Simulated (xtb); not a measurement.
**BCl2F: energy and gradient calculation**

- system: BCl2F, multiplicity 3
- method: GFN0-xTB (xtb 6.7.1 later snapshot)

The geometry is that of the parent species in another charge or spin state. The geometry comes from this level: GFN2-xTB.

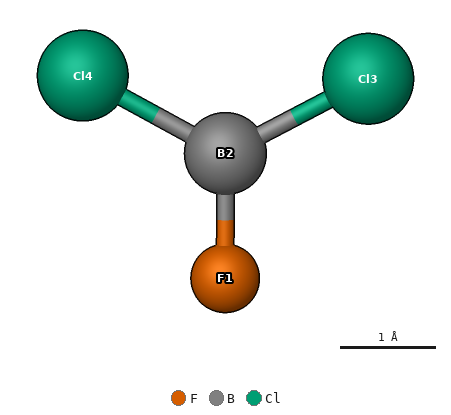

The structure (ball-and-stick view, seen on its broad side; atoms are numbered from 1 in the order of the input).

The input (struc.xyz):
```
4

F      0.11453    -1.15755    -0.77251
B      0.00509    -0.05890    -0.04329
Cl    -1.54011     0.36066     0.56104
Cl     1.42049     0.85579     0.25476
```

Machine: 1 thread of Arm Neoverse V2, 24 GiB of memory available, shared host.

Command:
```bash
xtb struc.xyz --grad --uhf 2 --gfn 0 --json > run.log 2> xtb.err
```

What the program printed:
```
* xtb version 6.7.1
   ID    Z sym.   atoms
    1    9 F      1
    2    5 B      2
    3   17 Cl     3, 4

           -------------------------------------------------
          |                Calculation Setup                |
           -------------------------------------------------

          program call               : xtb struc.xyz --grad --uhf 2 --gfn 0 --json
          coordinate file            : struc.xyz
          omp threads                :                     1

           -------------------------------------------------
          |                 G F N 0 - x T B                 |
           -------------------------------------------------

      * Hamiltonian:
        H0-scaling (s, p, d)           2.000000    2.486800    2.270000
        zeta-weighting                 1.000000
      * Dispersion:
        s8                             2.850000
        a1                             0.800000
        a2                             4.600000
        s9                             0.000000
      * Repulsion:
        kExp                           1.500000
        rExp                           1.000000
      * Coulomb:
        alpha                          0.000000
        third order                    atomic
        anisotropic                    false
      * Polar bond correction:
        rad-shift                      0.053700
        strength                      -0.012900
        en-exp                         3.484700
        en-scale                       0.509700

          ...................................................
          :                      SETUP                      :
          :.................................................:
          :  # basis functions                  28          :
          :  # atomic orbitals                  26          :
          :  # shells                           10          :
          :  # electrons                        24          :
          :  electronic temp.          300.0000000     K    :
          :  accuracy                    1.0000000          :
          :  -> integral cutoff          0.2500000E+02      :
          :  -> integral neglect         0.1000000E-07      :
          ...................................................
  Checking positiv definite overlap ...  done.

         #    Occupation            Energy/Eh            Energy/eV
      -------------------------------------------------------------
         1        2.0000           -0.9711511             -26.4264
       ...           ...                  ...                  ...
         7        2.0000           -0.4721930             -12.8490
         8        2.0000           -0.4514046             -12.2833
         9        1.9955           -0.4449646             -12.1081
        10        1.9846           -0.4437934             -12.0762
        11        1.9812           -0.4435970             -12.0709
        12        1.0387           -0.4367906             -11.8857
        13        1.0000           -0.2225856              -6.0569 (HOMO)
        14                         -0.1643671              -4.4727 (LUMO)
        15                         -0.1194332              -3.2499
        16                         -0.0761299              -2.0716
        17                         -0.0661783              -1.8008
        18                         -0.0657287              -1.7886
       ...                                ...                  ...
        26                          0.4062069              11.0535
      -------------------------------------------------------------
                  HL-Gap            0.0582185 Eh            1.5842 eV
             Fermi-level            0.0000000 Eh            0.0000 eV

 EHT (total)                   0 d,  0 h,  0 min,  0.001 sec
 EHT setup                      ...        0 min,  0.000 sec (  3.459%)
 Coordination number            ...        0 min,  0.000 sec (  0.996%)
 EEQ model density              ...        0 min,  0.000 sec (  1.162%)
 D4 Dispersion                  ...        0 min,  0.000 sec (  6.184%)
 Integral evaluation            ...        0 min,  0.000 sec ( 22.452%)
 Cholesky factorization         ...        0 min,  0.000 sec (  3.074%)
 Zeroth order Hamiltonian       ...        0 min,  0.000 sec ( 21.587%)
 Gradient calculation           ...        0 min,  0.000 sec ( 34.279%)

         :::::::::::::::::::::::::::::::::::::::::::::::::::::
         ::                     SUMMARY                     ::
         :::::::::::::::::::::::::::::::::::::::::::::::::::::
         :: total energy             -13.667095468085 Eh    ::
         :: gradient norm              0.085450331479 Eh/a0 ::
         :: HOMO-LUMO gap              1.584207040750 eV    ::
         ::.................................................::
         :: H0 energy                -13.691296766266 Eh    ::
         :: repulsion energy           0.051191337354 Eh    ::
         :: electrostat energy        -0.016876536133 Eh    ::
         :: -> Gsolv                   0.000000000000 Eh    ::
         ::    -> Gsasa                0.000000000000 Eh    ::
         ::    -> Gshift               0.000000000000 Eh    ::
         :: dispersion energy         -0.000931565779 Eh    ::
         :: short-range corr.         -0.009181937261 Eh    ::
         :: add. restraining           0.000000000000 Eh    ::
         :: total charge              -0.000000000000 e     ::
         :::::::::::::::::::::::::::::::::::::::::::::::::::::

           -------------------------------------------------
          |                Property Printout                |
           -------------------------------------------------

    * Orbital Energies and Occupations

         #    Occupation            Energy/Eh            Energy/eV
      -------------------------------------------------------------
         1        2.0000           -0.9711511             -26.4264
         2        2.0000           -0.9701776             -26.3999
         3        2.0000           -0.8188921             -22.2832
         4        2.0000           -0.5297865             -14.4162
         5        2.0000           -0.4933029             -13.4235
         6        2.0000           -0.4766602             -12.9706
         7        2.0000           -0.4721930             -12.8490
         8        2.0000           -0.4514046             -12.2833
         9        1.9955           -0.4449646             -12.1081
        10        1.9846           -0.4437934             -12.0762
        11        1.9812           -0.4435970             -12.0709
        12        1.0387           -0.4367906             -11.8857
        13        1.0000           -0.2225856              -6.0569 (HOMO)
        14                         -0.1643671              -4.4727 (LUMO)
        15                         -0.1194332              -3.2499
        16                         -0.0761299              -2.0716
        17                         -0.0661783              -1.8008
        18                         -0.0657287              -1.7886
        19                         -0.0651665              -1.7733
        20                         -0.0647677              -1.7624
        21                         -0.0627804              -1.7083
        22                         -0.0574058              -1.5621
        23                          0.0006696               0.0182
        24                          0.2191538               5.9635
       ...                                ...                  ...
        26                          0.4062069              11.0535
      -------------------------------------------------------------
                  HL-Gap            0.0582185 Eh            1.5842 eV
             Fermi-level            0.0000000 Eh            0.0000 eV

     #   Z          covCN         q      C6AA      α(0)
     1   9          0.750    -0.158    10.866     3.798
     2   5          2.369     0.232    36.247    10.754
     3  17          0.901    -0.037    98.367    15.161
     4  17          0.901    -0.037    98.365    15.161

 Mol. C6AA /au·bohr⁶  :        840.400150
 Mol. C8AA /au·bohr⁸  :      32041.846178
 Mol. α(0) /au        :         44.872878

Wiberg/Mayer (AO) data.
largest (>0.10) Wiberg bond orders for each atom

 ---------------------------------------------------------------------------
     #   Z sym  total        # sym  WBO       # sym  WBO       # sym  WBO
 ---------------------------------------------------------------------------
     1   9      1.078 --     2      0.872     4      0.104     3      0.102
     2   5      2.800 --     3      0.964     4      0.964     1      0.872
     3  17      1.138 --     2      0.964     1      0.102
     4  17      1.140 --     2      0.964     1      0.104
 ---------------------------------------------------------------------------

Topologies differ in total number of bonds
Writing topology from bond orders to xtbtopo.mol

 dipole moment from electron density (au)
     X       Y       Z
   0.1834  -1.8304  -1.2224  total (Debye):    5.614

           -------------------------------------------------
          | TOTAL ENERGY              -13.667095468085 Eh   |
          | GRADIENT NORM               0.085450331479 Eh/α |
          | HOMO-LUMO GAP               1.584207040750 eV   |
           -------------------------------------------------

------------------------------------------------------------------------
------------------------------------------------------------------------
 total:
 *  cpu-time:     0 d,  0 h,  0 min,  0.007 sec
 * ratio c/w:     0.986 speedup
 SCF:
 *  cpu-time:     0 d,  0 h,  0 min,  0.001 sec
 * ratio c/w:     0.999 speedup
```

Standard error:
```
normal termination of xtb
```

Summary:

```tsv
quantity	value
outcome	converged
electrons treated	24
total energy	−13.667095 hartree
dispersion energy	−0.000932 hartree
basis functions	28
largest force	3.224 eV/Å
dipole moment	5.61 D
peak memory	0.073 GiB
```

Remarks:

The record of the run, not the program, notes: no spin polarisation: high-spin states lie too high.
